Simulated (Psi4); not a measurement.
**Run report: GeH3F, single-point calculation**

The run: single-point calculation of GeH3F, SMILES [H][Ge]([H])([H])[F]. Method and program: HF/CBS, RHF (Psi4 1.11).

The run did not end well. The geometry comes from this level: GFN2-xTB.

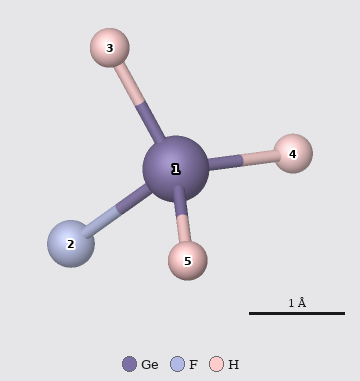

*The structure as given in the input (ball-and-stick view, seen at a tilt; atoms are numbered from 1 in the order of the input). Sticks mark near contacts.*

Bond lengths as drawn: F–Ge 1.73 Å and Ge–H 1.49 Å.

The input (input.in)
```
memory 1.6 GB

molecule m {
  0 1
  Ge    -0.001260     0.000720    -0.139740
  F      0.010260    -0.018210     1.594920
  H      1.448570     0.011740    -0.494610
  H     -0.731820     1.260740    -0.465520
  H     -0.725750    -1.254990    -0.495050
  units angstrom
  symmetry c1
}

set globals {
  scf_type       direct
  ints_tolerance 0.01
  maxiter        50
}

E, wfn = energy("scf/aug-cc-pv[dtq]z", return_wfn=True)
print_variables()
```

Run on 1 thread of INTEL XEON PLATINUM @ 2.10GHz (Emerald Rapids), 24 GiB of memory available, shared host.

Run as:
```bash
psi4 -n 1 input.in input.out
```

The program's output
```
Psi4 1.11 release

  //>>>>>>>>>>>>>>>>>>>>>>>>>>>>>>>>>>>//
  //          CBS Computations         //
  //<<<<<<<<<<<<<<<<<<<<<<<<<<<<<<<<<<<//
```

Outcome

- outcome: not converged
- wall time: 87 s
- peak memory: 0.99 GiB

Some settings of this run were drawn to be unusual or wrong (ints_tolerance set to 0.01; scf_type set to direct (from df); maxiter set to 50). The run did not converge: “Exception: ADIIS minimization failed. File a bug, and include your entire input” Its last values are not results.
